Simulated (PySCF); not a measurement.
# C7H12: a tour of settings, part 2 of 2

PySCF 2.14.0. Atoms count from 0. The steps go on from the part before.

## 5. Shielding tensors: BLYP/6-31G

What the job is given:

```
{"job": {"kind": "nmr", "xc": "BLYP", "basis": "6-31G", "pop": false}, "charge": 0, "multiplicity": 1}
C     -2.349360     0.998081     0.674957
C     -1.496623    -0.008334     0.671725
C     -0.402474    -0.197842    -0.336867
C     -0.605561    -1.512167    -1.097234
C      0.944565    -0.204032     0.361766
C      2.170854     0.224994    -0.385229
C      1.616033     1.089452     0.706406
H     -2.317272     1.771863    -0.074955
H     -3.118651     1.095514     1.422387
H     -1.551722    -0.772340     1.436627
H     -0.426019     0.631518    -1.051280
H      0.185221    -1.646656    -1.831632
H     -1.564186    -1.510350    -1.611106
H     -0.584547    -2.355719    -0.410326
H      1.060004    -1.018645     1.067524
H      2.051063     0.557674    -1.405538
H      3.097800    -0.299336    -0.207747
H      2.160633     1.158873     1.635615
H      1.120438     2.006703     0.427444
```

Level: GIAO BLYP/6-31G NMR shielding, non-relativistic, gas phase.

Log:

```text
coarse grid: 15048 points
cycle   1  E = -273.6203054269  dE =  6.473e-01  |g| = 6.485e-01  |ddm| = 3.916e+00
cycle   2  E = -273.5077410050  dE =  1.126e-01  |g| = 9.031e-01  |ddm| = 1.960e+00
cycle   3  E = -273.7439946187  dE = -2.363e-01  |g| = 6.576e-02  |ddm| = 1.259e+00
cycle   4  E = -273.7444355849  dE = -4.410e-04  |g| = 5.524e-02  |ddm| = 1.515e-01
cycle   5  E = -273.7452469991  dE = -8.114e-04  |g| = 1.349e-02  |ddm| = 5.895e-02
cycle   6  E = -273.7452951642  dE = -4.817e-05  |g| = 2.403e-03  |ddm| = 1.630e-02
cycle   7  E = -273.7452966551  dE = -1.491e-06  |g| = 8.366e-04  |ddm| = 3.617e-03
final grid: 142920 points
cycle   8  E = -273.6750486900  dE = -1.567e-05  |g| = 1.062e-02  |ddm| = 2.963e-02
cycle   9  E = -273.6750140699  dE =  3.462e-05  |g| = 1.524e-02  |ddm| = 2.949e-02
cycle  10  E = -273.6750782092  dE = -6.414e-05  |g| = 2.568e-03  |ddm| = 1.951e-02
cycle  11  E = -273.6750800835  dE = -1.874e-06  |g| = 2.944e-04  |ddm| = 2.710e-03
cycle  12  E = -273.6750801050  dE = -2.147e-08  |g| = 1.067e-04  |ddm| = 4.814e-04
cycle  13  E = -273.6750801082  dE = -3.224e-09  |g| = 8.848e-06  |ddm| = 1.498e-04
cycle  14  E = -273.6750801082  dE = -2.512e-11  |g| = 2.953e-06  |ddm| = 2.027e-05
converged SCF energy = -273.6750801082

GIAO shielding tensors (ppm)
atom      isotropic    diamagn.    paramagn.     s11        s22        s33       span
  0 C       88.117     256.370    -168.252     -1.154    101.801    163.706    164.860
  1 C       55.561     251.787    -196.226    -49.820     63.588    152.916    202.736
  2 C      140.308     241.306    -100.998    124.109    144.618    152.196     28.087
  3 C      168.930     246.074     -77.145    154.428    162.497    189.863     35.435
  4 C      169.944     241.808     -71.865    140.771    158.104    210.956     70.185
  5 C      184.440     255.470     -71.030    156.109    182.827    214.383     58.273
  6 C      184.987     254.229     -69.243    156.437    182.363    216.160     59.722
  7 H       27.880      33.624      -5.744     24.576     27.114     31.950      7.374
  8 H       28.038      29.860      -1.821     25.379     26.984     31.752      6.373
  9 H       26.758      31.264      -4.506     23.652     26.695     29.927      6.275
 10 H       31.646      34.008      -2.361     29.141     30.912     34.886      5.745
 11 H       31.476      30.755       0.721     27.033     30.639     36.756      9.723
 12 H       31.822      30.299       1.524     27.791     29.582     38.094     10.303
 13 H       31.877      30.880       0.997     28.836     30.057     36.738      7.902
 14 H       32.247      31.762       0.485     26.257     31.078     39.405     13.148
 15 H       32.716      32.868      -0.151     27.647     30.684     39.817     12.170
 16 H       32.338      31.768       0.570     26.988     28.516     41.511     14.523
 17 H       32.455      31.758       0.697     27.020     28.655     41.689     14.669
 18 H       32.691      32.961      -0.270     27.534     30.681     39.858     12.324
```

Run time: 16 s. Hardware: 1 thread of Arm Neoverse V1, shared host; peak memory 0.48 GiB.

In short: δ C1 137.3, C0 104.7, C2 52.5, C3 23.9, H9 6.32, H7 5.20 ppm.

## 6. NMR shieldings: LDA/6-31G

Same as in step 5 but for these lines:

```diff
@@ -1,2 +1,2 @@
-{"job": {"kind": "nmr", "xc": "BLYP", "basis": "6-31G", "pop": false}, "charge": 0, "multiplicity": 1}
+{"job": {"kind": "nmr", "xc": "LDA", "basis": "6-31G", "pop": true, "grid": 1, "scf": {"aux": "def2-universal-jkfit"}}, "charge": 0, "multiplicity": 1}
 C     -2.349360     0.998081     0.674957
```

With the program's defaults for keys left out, this is: GIAO LDA/6-31G NMR shielding, non-relativistic, gas phase.

Log:

```text
final grid: 65928 points
cycle   1  E = -271.1258975790  dE =  6.471e-01  |g| = 6.553e-01  |ddm| = 3.902e+00
cycle   2  E = -271.0071149345  dE =  1.188e-01  |g| = 9.244e-01  |ddm| = 1.938e+00
cycle   3  E = -271.2497319632  dE = -2.426e-01  |g| = 7.763e-02  |ddm| = 1.236e+00
cycle   4  E = -271.2507015001  dE = -9.695e-04  |g| = 5.386e-02  |ddm| = 1.552e-01
cycle   5  E = -271.2514613648  dE = -7.599e-04  |g| = 1.434e-02  |ddm| = 5.716e-02
cycle   6  E = -271.2515153651  dE = -5.400e-05  |g| = 2.323e-03  |ddm| = 1.710e-02
cycle   7  E = -271.2515167264  dE = -1.361e-06  |g| = 9.029e-04  |ddm| = 3.713e-03
cycle   8  E = -271.2515169407  dE = -2.143e-07  |g| = 1.468e-04  |ddm| = 1.137e-03
cycle   9  E = -271.2515169470  dE = -6.277e-09  |g| = 2.403e-05  |ddm| = 2.658e-04
cycle  10  E = -271.2515169472  dE = -1.781e-10  |g| = 9.195e-06  |ddm| = 6.297e-05
converged SCF energy = -271.2515169472

GIAO shielding tensors (ppm)
atom      isotropic    diamagn.    paramagn.     s11        s22        s33       span
  0 C       87.641     257.282    -169.640     -3.571     97.514    168.980    172.551
  1 C       55.421     252.425    -197.004    -51.213     59.880    157.597    208.810
  2 C      144.802     241.525     -96.723    126.746    149.776    157.884     31.138
  3 C      175.156     247.080     -71.923    160.342    168.440    196.686     36.344
  4 C      174.494     242.495     -68.001    144.795    164.009    214.679     69.884
  5 C      190.014     256.360     -66.346    160.673    190.300    219.071     58.398
  6 C      190.392     254.995     -64.602    160.960    189.613    220.605     59.645
  7 H       27.083      32.859      -5.776     23.735     26.328     31.185      7.451
  8 H       27.266      29.238      -1.972     24.572     26.235     30.990      6.418
  9 H       25.957      30.469      -4.512     22.916     25.815     29.141      6.225
 10 H       31.001      33.099      -2.097     28.291     30.206     34.507      6.216
 11 H       30.928      30.090       0.838     26.171     30.000     36.614     10.443
 12 H       31.272      29.743       1.529     26.869     28.870     38.076     11.207
 13 H       31.330      30.244       1.086     27.945     29.416     36.628      8.682
 14 H       31.572      30.967       0.605     25.345     30.151     39.221     13.875
 15 H       32.103      32.131      -0.029     26.835     29.704     39.768     12.933
 16 H       31.731      31.278       0.454     26.167     27.470     41.558     15.392
 17 H       31.844      31.233       0.611     26.203     27.602     41.728     15.525
 18 H       32.071      32.170      -0.099     26.695     29.703     39.815     13.119
```

Run time: 10 s. Hardware: 1 thread of Arm Neoverse V1, shared host; peak memory 0.46 GiB.

In short: δ C1 142.9, C0 110.7, C2 53.5, C4 23.9, H9 6.56, H7 5.43 ppm.

## 7. Comparing the runs: NMR shifts

Shifts (ppm) of some atoms, chosen among heavy atoms and hydrogens apart, with basis size and wall time:

| run | C1 | C0 | C2 | C3 | C4 | H8 | H7 | functions | time |
| --- | --- | --- | --- | --- | --- | --- | --- | --- | --- |
| BHandHLYP/MINI | 126.2 | 113.8 | 42.9 | 28.5 | 13.0 | 6.15 | 5.81 | 47 | 4.4 s |
| BLYP/6-31G | 137.3 | 104.7 | 52.5 | 23.9 | 22.9 | 5.04 | 5.20 | 87 | 16 s |
| LDA/6-31G | 142.9 | 110.7 | 53.5 | 23.2 | 23.9 | 5.25 | 5.43 | 87 | 10 s |

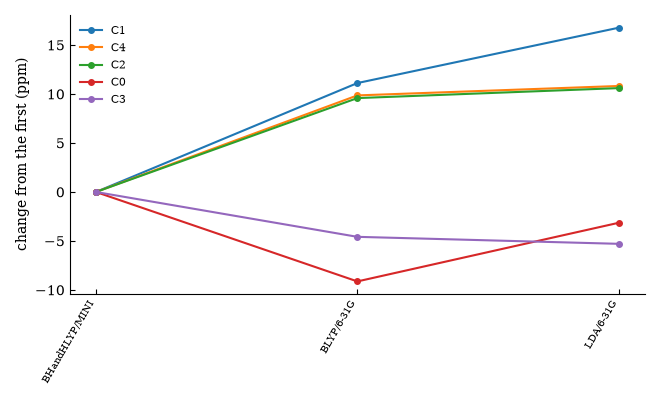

How five of the tabulated atoms move from run to run.

## 8. Summary of results

The summary covers parts 1 to 2.

| quantity | value |
| --- | --- |
| largest coupling of the table (HSE06/pcSseg-0) | ¹J(C,H) C0–H8, 172.0 Hz |
| ¹³C shifts against TMS (BHandHLYP/MINI) | 126.2, 113.8, 42.9, 28.5, 13.0, 8.8, 8.7 ppm |
| ¹H shifts against TMS (BHandHLYP/MINI, means over atoms taken as alike) | 6.25, 6.15, 5.81, 1.24, 1.18, 1.00, 0.90, 0.69, 0.51, 0.48 ppm |
| range of the shift of C1 | 126.2 to 142.9 ppm |
| property runs in this session | 5, of which 1 failed and 1 gave unsound results |

Single values in the summary come from the first run of each kind that ended normally (HSE06/pcSseg-0; BHandHLYP/MINI), which need not be the best level. A minimal basis gives no usable values, so read them as a test of settings alone. In the run at HSE06/pcSseg-0, the largest coupling of the table is C0–H8, 172.0 Hz, of which the Fermi-contact term gives 170.6 Hz. Couplings across rotatable bonds belong to this one conformer; where others are populated, the observed values are averages. At BHandHLYP/MINI: The widest tensor belongs to C1: span 187 ppm, with a paramagnetic part of -139 ppm. Across the 3 runs the shift of C1 moves most, between 126.2 (BHandHLYP/MINI) and 142.9 ppm (LDA/6-31G). A minimal basis is unusable for shieldings, so that end is no result. Couplings from bases without tight functions are rough.
